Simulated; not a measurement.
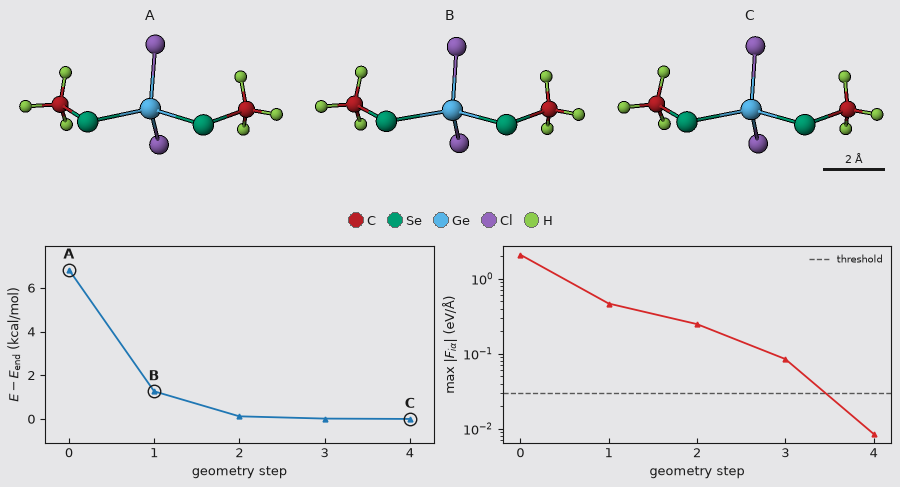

Frames of a relaxation of C2H6Cl2GeSe2 (coarse preliminary run), marked on the history of the run. Style: ball-and-stick. Shown from a free direction.

The start comes from a force field.

All numbers below come from RKS PBE-D4/def2-SVP. Settings: force threshold 0.03 eV/Å; at most 200 steps.

> What happens along the run?

The atom that moves furthest after the best rigid fit is an H atom (0.13 Å). Largest moves by element: H 0.13 Å, C 0.12 Å, Ge 0.11 Å, Cl 0.08 Å, Se 0.05 Å. Near-neighbour distances that change, for instance: Cl–Ge 2.110 → 2.197 Å, C–Se 1.916 → 1.977 Å, C–H 1.158 → 1.106 Å, Ge–Se 2.394 → 2.346 Å. Bond angles that change, for instance: Cl–Ge–Cl 109.7° → 102.2°, H–C–H 104.5° → 110.2°, C–Se–Ge 89.7° → 94.3°. After 4 geometry steps the energy has fallen by 6.83 kcal/mol. Largest force component: 2.1 eV/Å at the start, 0.0086 eV/Å at the end. The run took about 14 s of wall time on a shared GPU. From step 0 to 1: an H atom moves most (0.19 Å), energy −5.57 kcal/mol. From step 1 to 4: an H atom moves most (0.12 Å), energy −1.27 kcal/mol.

```json
{"step": "0", "E − E(0), kcal/mol": "0.00", "largest force component, eV/Å": "2.0960"}
{"step": "1", "E − E(0), kcal/mol": "-5.57", "largest force component, eV/Å": "0.4684"}
{"step": "2", "E − E(0), kcal/mol": "-6.71", "largest force component, eV/Å": "0.2492"}
{"step": "3", "E − E(0), kcal/mol": "-6.82", "largest force component, eV/Å": "0.0853"}
{"step": "4", "E − E(0), kcal/mol": "-6.83", "largest force component, eV/Å": "0.0086"}
```

Hardware: one NVIDIA H100 GPU, with 4 threads of AMD EPYC 7R13. The host and GPU were shared, and the program was a development build.
